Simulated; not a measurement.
# BClH4O2: the cost of one run

Program: an electronic-structure code. Level of theory: RKS PBE/def2-SVP. These are calculated values, not measurements.

## Step 1: The starting structure

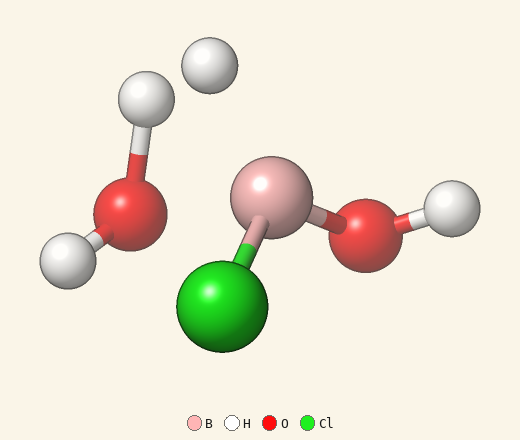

Start, viewed from a chosen angle; boron pink, hydrogen white, oxygen red, chlorine green.

Structure file:

```xyz
8

B     0.0000    0.0000    0.0000
H     0.0000    0.0000    1.5400
O     1.2211    0.0000   -0.7050
H     1.5209   -0.9519   -0.8599
Cl   -1.6108    0.0000   -0.9300
O    -0.2139    1.6086    0.5392
H    -1.1525    1.9139    0.3252
H    -0.1135    0.8538    1.5370
```

## Step 2: A restrained relaxation towards end A

Springs on the bonds that form and break draw the guess towards this end; the thresholds are loose.

input.yaml reads:

```yaml
crystal:
  periodic: [false, false, false]
  atoms:
    - { symbol: B, position_ang: [0.0, 0.0, 0.0] }
    - { symbol: H, position_ang: [0.0, 0.0, 1.54] }
    - { symbol: O, position_ang: [1.2211, 0.0, -0.705] }
    - { symbol: H, position_ang: [1.5209, -0.9519, -0.8599] }
    - { symbol: Cl, position_ang: [-1.6108, 0.0, -0.93] }
    - { symbol: O, position_ang: [-0.2139, 1.6086, 0.5392] }
    - { symbol: H, position_ang: [-1.1525, 1.9139, 0.3252] }
    - { symbol: H, position_ang: [-0.1135, 0.8538, 1.537] }
basis:
  gaussian: { orbitals: def2-SVP }
hamiltonian:
  xc: pbe
relax:
  f_tol: 0.15
  max_steps: 25
  restrain:
    - { distance: [0, 5], at: 2.61, k: 30.0 }
    - { distance: [7, 1], at: 1.86, k: 30.0 }
    - { distance: [0, 1], at: 1.19, k: 30.0 }
    - { distance: [7, 5], at: 1.01, k: 30.0 }
```

Launch:

```sh
$ dft run input.yaml --threads 1 --pin off --max-ram 2048MiB --backend cpu --events-out ev --progress --plain --runs-dir out
```

Q: Estimate wall time and peak memory on 1 thread of Arm Neoverse V2, shared host.

About 20 s, with a peak of 0.14 GiB.
